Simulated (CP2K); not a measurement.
# AlNH2ClF (SMILES [NH2][Al]([F])[Cl]): PBE0/TZV2P-MOLOPT-PBE0-GTH (core potential)

Aim: the energy change on altering one bond length of AlNH2ClF at PBE0/TZV2P-MOLOPT-PBE0-GTH (core potential), from 2 runs. 

Program for the calculation: CP2K 2026.2.

1 further run of the same task is left out (set aside as unsound or not needed).

## Step 1: Starting point

The species is AlNH2ClF (6 atoms), meant as a singlet with charge 0. As SMILES, `[NH2][Al]([F])[Cl]`. The coordinates come from a PBE0-D4/def2-TZVP relaxation.

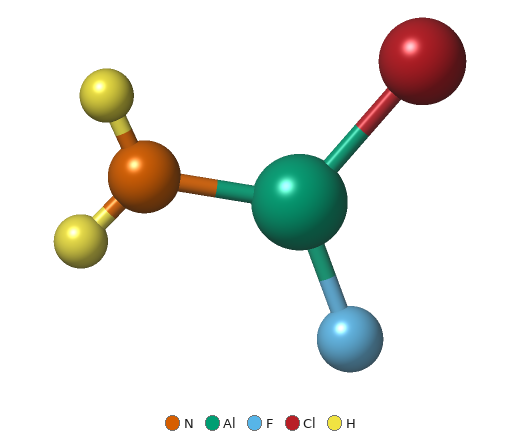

The structure, seen from a chosen angle (nitrogen orange, aluminium teal, fluorine blue, chlorine red, hydrogen yellow).

## Step 2: A single-point energy at PBE0/TZV2P-MOLOPT-PBE0-GTH (core potential)

mol.inp reads:

```
&GLOBAL
  PROJECT mol
  RUN_TYPE ENERGY
  PRINT_LEVEL MEDIUM
&END GLOBAL
&FORCE_EVAL
  METHOD Quickstep
  &DFT
    BASIS_SET_FILE_NAME BASIS_MOLOPT_UZH
    BASIS_SET_FILE_NAME BASIS_ADMM_UZH
    POTENTIAL_FILE_NAME POTENTIAL_UZH
    &QS
      METHOD GPW
      EPS_DEFAULT 1.0E-10
    &END QS
    &MGRID
      CUTOFF 400
      REL_CUTOFF 50
      NGRIDS 4
    &END MGRID
    &POISSON
      PERIODIC NONE
      POISSON_SOLVER WAVELET
    &END POISSON
    &SCF
      SCF_GUESS ATOMIC
      EPS_SCF 1.0E-06
      MAX_SCF 100
      ADDED_MOS 3
      &DIAGONALIZATION
        ALGORITHM STANDARD
      &END DIAGONALIZATION
      &MIXING
        METHOD DIRECT_P_MIXING
        ALPHA 0.4
      &END MIXING
    &END SCF
    &XC
      &XC_FUNCTIONAL
        &PBE
          SCALE_X 0.75
          SCALE_C 1.0
        &END PBE
      &END XC_FUNCTIONAL
      &HF
        FRACTION 0.25
        &SCREENING
          EPS_SCHWARZ 1.0E-09
        &END SCREENING
        &MEMORY
          MAX_MEMORY 1050
        &END MEMORY
      &END HF
    &END XC
    &AUXILIARY_DENSITY_MATRIX_METHOD
      ADMM_TYPE ADMMS
      EXCH_CORRECTION_FUNC PBEX
    &END AUXILIARY_DENSITY_MATRIX_METHOD
    &PRINT
      &MOMENTS
        PERIODIC F
        REFERENCE COM
        MAX_MOMENT 1
      &END MOMENTS
      &MO ON
        ENERGIES T
        OCCUPATION_NUMBERS T
        NDIGITS 6
        &EACH
          QS_SCF 0
        &END EACH
        ADD_LAST NUMERIC
      &END MO
      &HIRSHFELD OFF
      &END HIRSHFELD
    &END PRINT
  &END DFT
  &SUBSYS
    &CELL
      ABC 13.7 13.7 13.7
      PERIODIC NONE
    &END CELL
    &COORD
      N     -0.112300     0.982600    -0.025800
      Al     0.152500    -0.739100     0.092300
      F      1.041800    -1.345500     1.331100
      Cl    -0.641100    -2.049400    -1.313600
      H      0.246300     1.661500     0.624800
      H     -0.645100     1.426000    -0.754900
    &END COORD
    &TOPOLOGY
      &CENTER_COORDINATES
      &END CENTER_COORDINATES
    &END TOPOLOGY
    &KIND N
      BASIS_SET ORB TZV2P-MOLOPT-PBE0-GTH-q5
      BASIS_SET AUX_FIT admm-tzp-q5
      POTENTIAL GTH-PBE0-q5
    &END KIND
    &KIND Al
      BASIS_SET ORB TZV2P-MOLOPT-PBE0-GTH-q3
      BASIS_SET AUX_FIT admm-tzp-q3
      POTENTIAL GTH-PBE0-q3
    &END KIND
    &KIND F
      BASIS_SET ORB TZV2P-MOLOPT-PBE0-GTH-q7
      BASIS_SET AUX_FIT admm-tzp-q7
      POTENTIAL GTH-PBE0-q7
    &END KIND
    &KIND Cl
      BASIS_SET ORB TZV2P-MOLOPT-PBE0-GTH-q7
      BASIS_SET AUX_FIT admm-tzp-q7
      POTENTIAL GTH-PBE0-q7
    &END KIND
    &KIND H
      BASIS_SET ORB TZV2P-MOLOPT-PBE0-GTH-q1
      BASIS_SET AUX_FIT admm-tzp-q1
      POTENTIAL GTH-PBE0-q1
    &END KIND
  &END SUBSYS
&END FORCE_EVAL
```

Command:

```bash
$ OMP_NUM_THREADS=1 cp2k.psmp mol.inp > mol.out
```

The log of the run:

```text
CP2K| version string:                                       CP2K version 2026.2
[...]
 GLOBAL| Method name                                                        CP2K
[...]
 GLOBAL| Run type                                                         ENERGY
[...]
 DFT| Spin restricted Kohn-Sham (RKS) calculation                            RKS
 DFT| Multiplicity                                                             1
[...]
 DFT| Charge                                                                   0
[...]
 FUNCTIONAL| PBE:
 QS| Method:                                                                 GPW
[...]
 QS| Density cutoff [a.u.]:                                                200.0
[...]
 QS| Relative density cutoff [a.u.]:                                        25.0
[...]
                             - Atoms:                                          6
[...]
                             - Spherical basis functions:                    144
[...]
 Number of electrons:                                                         24
[...]
     1 P_Mix/Diag. 0.40E+00    9.9     1.76079505       -50.3890576364 -5.04E+01
[...]
    15 DIIS/Diag.  0.14E-05    8.0     0.00000090       -52.5514852853 -5.61E-11
  *** SCF run converged in    15 steps ***
[...]
  Overlap energy of the core charge distribution:               0.00000025123040
  Self energy of the core charge distribution:               -132.20775954692579
  Core Hamiltonian energy:                                     35.50825367011419
  Hartree energy:                                              55.83326935478127
  Exchange-correlation energy:                                 -8.98433905045304
  Hartree-Fock Exchange energy:                                -2.70090996408620
  Total energy:                                               -52.55148528533916
[...]
                     Mulliken Population Analysis
 #  Atom  Element  Kind  Atomic population                           Net charge
       1     N        1          5.452150                             -0.452150
       2     Al       2          1.868085                              1.131915
       3     F        3          7.487246                             -0.487246
       4     Cl       4          7.399928                             -0.399928
       5     H        5          0.897180                              0.102820
       6     H        5          0.895410                              0.104590
 # Total charge                             24.000000                 -0.000000
[...]
  Dipole moment [Debye]
    X= -0.4720420E+00 Y=  0.2381348E+01 Z= -0.3240886E+00  Total=      2.4492193
 ENERGY| Total FORCE_EVAL ( QS ) energy [hartree]            -52.551485285339162
[...]
```

Run time: 2.1 min. Hardware: 1 thread of Arm Neoverse V2, shared host; peak memory 2.3 GiB.

## Step 3: The distorted shape at the same level

job.inp reads:

```
&global
  project_name job
  run_type ENERGY
  print_level MEDIUM
&end global

&force_eval
  method QUICKSTEP
  &dft
    basis_set_file_name BASIS_MOLOPT_UZH
    basis_set_file_name BASIS_ADMM_UZH
    potential_file_name POTENTIAL_UZH
    charge 0
    multiplicity 1
    # Quickstep
    &qs
      method GPW
      eps_default 1.0E-10
    &end qs
    # real-space grids
    &mgrid
      cutoff 400
      rel_cutoff 50
      ngrids 4
    &end mgrid
    # isolated system
    &poisson
      periodic NONE
      poisson_solver WAVELET
    &end poisson
    # self-consistent field
    &scf
      scf_guess ATOMIC
      eps_scf 1.0E-06
      max_scf 100
      added_mos 10
      &diagonalization
        algorithm STANDARD
      &end diagonalization
      &mixing
        method DIRECT_P_MIXING
        alpha 0.4
      &end mixing
    &end scf
    &xc
      &xc_functional
        &pbe
          scale_x 0.75
          scale_c 1.0
        &end pbe
      &end xc_functional
      &hf
        fraction 0.25
        &screening
          eps_schwarz 1.0E-09
          screen_on_initial_p F
        &end screening
        &interaction_potential
          potential_type COULOMB
        &end interaction_potential
        &memory
          max_memory 1050
        &end memory
      &end hf
    &end xc
    &auxiliary_density_matrix_method
      admm_type ADMMS
      exch_correction_func PBEX
    &end auxiliary_density_matrix_method
    # extra output
    &print
      &moments
        periodic F
        reference COM
        max_moment 1
      &end moments
      &mo ON
        energies T
        occupation_numbers T
        ndigits 6
        &each
          qs_scf 0
        &end each
        add_last NUMERIC
      &end mo
      &hirshfeld OFF
      &end hirshfeld
    &end print
  &end dft
  &subsys
    &cell
      abc [angstrom] 14.1 14.1 14.1
      periodic NONE
    &end cell
    &coord
      N      6.739350     8.056810     7.015450
      Al     7.004150     6.335110     7.133550
      F      7.893450     5.728710     8.372350
      Cl     6.210550     5.024810     5.727650
      H      7.277266     9.075190     7.991380
      H      6.206550     8.500210     6.286350
    &end coord
    &kind N
      basis_set ORB TZV2P-MOLOPT-PBE0-GTH-q5
      basis_set AUX_FIT admm-tzp-q5
      potential GTH-PBE0-q5
    &end kind
    &kind Al
      basis_set ORB TZV2P-MOLOPT-PBE0-GTH-q3
      basis_set AUX_FIT admm-tzp-q3
      potential GTH-PBE0-q3
    &end kind
    &kind F
      basis_set ORB TZV2P-MOLOPT-PBE0-GTH-q7
      basis_set AUX_FIT admm-tzp-q7
      potential GTH-PBE0-q7
    &end kind
    &kind Cl
      basis_set ORB TZV2P-MOLOPT-PBE0-GTH-q7
      basis_set AUX_FIT admm-tzp-q7
      potential GTH-PBE0-q7
    &end kind
    &kind H
      basis_set ORB TZV2P-MOLOPT-PBE0-GTH-q1
      basis_set AUX_FIT admm-tzp-q1
      potential GTH-PBE0-q1
    &end kind
  &end subsys
&end force_eval
```

Command:

```bash
$ OMP_NUM_THREADS=1 cp2k.psmp job.inp > job.out
```

The log of the run:

```text
CP2K| version string:                                       CP2K version 2026.2
[...]
 GLOBAL| Method name                                                        CP2K
[...]
 GLOBAL| Run type                                                         ENERGY
[...]
 DFT| Spin restricted Kohn-Sham (RKS) calculation                            RKS
 DFT| Multiplicity                                                             1
[...]
 DFT| Charge                                                                   0
[...]
 FUNCTIONAL| PBE:
 QS| Method:                                                                 GPW
[...]
 QS| Density cutoff [a.u.]:                                                200.0
[...]
 QS| Relative density cutoff [a.u.]:                                        25.0
[...]
                             - Atoms:                                          6
[...]
                             - Spherical basis functions:                    144
[...]
 Number of electrons:                                                         24
[...]
     1 P_Mix/Diag. 0.40E+00   10.1     1.26155132       -50.6706188289 -5.07E+01
[...]
    17 DIIS/Diag.  0.34E-06    7.6     0.00000041       -52.4630820809 -2.11E-12
  *** SCF run converged in    17 steps ***
[...]
  Overlap energy of the core charge distribution:               0.00000013278628
  Self energy of the core charge distribution:               -132.20775954692579
  Core Hamiltonian energy:                                     35.12603442250067
  Hartree energy:                                              56.15301006414843
  Exchange-correlation energy:                                 -8.87543944183001
  Hartree-Fock Exchange energy:                                -2.65892771161855
  Total energy:                                               -52.46308208093896
[...]
                     Mulliken Population Analysis
 #  Atom  Element  Kind  Atomic population                           Net charge
       1     N        1          5.596348                             -0.596348
       2     Al       2          1.862843                              1.137157
       3     F        3          7.488739                             -0.488739
       4     Cl       4          7.396091                             -0.396091
       5     H        5          0.775284                              0.224716
       6     H        5          0.880695                              0.119305
 # Total charge                             24.000000                 -0.000000
[...]
  Dipole moment [Debye]
    X= -0.3764003E+00 Y=  0.2561313E+01 Z= -0.1503803E+00  Total=      2.5931861
 ENERGY| Total FORCE_EVAL ( QS ) energy [hartree]            -52.463082080938960
[...]
```

Run time: 2.3 min. Hardware: 1 thread of Arm Neoverse V2, shared host; peak memory 2.3 GiB.

## Step 4: What came out

Level: PBE0/TZV2P-MOLOPT-PBE0-GTH (core potential).

| quantity | value |
| --- | --- |
| first shape: total energy | -52.55149 Eh |
| first shape: dipole moment | 2.45 D |
| first shape: HOMO energy | -8.04 eV |
| first shape: LUMO energy | -0.60 eV |
| first shape: HOMO–LUMO gap | 7.45 eV |
| distorted shape: total energy | -52.46308 Eh |
| distorted shape: dipole moment | 2.59 D |
| distorted shape: HOMO energy | -7.86 eV |
| distorted shape: LUMO energy | -1.78 eV |
| distorted shape: HOMO–LUMO gap | 6.08 eV |
| energy change with the N1–H5 bond stretched from 1.006 to 1.510 Å | 2.406 eV |

In words: With the N1–H5 bond stretched from 1.006 to 1.510 Å the energy rises by 2.41 eV (232 kJ/mol).
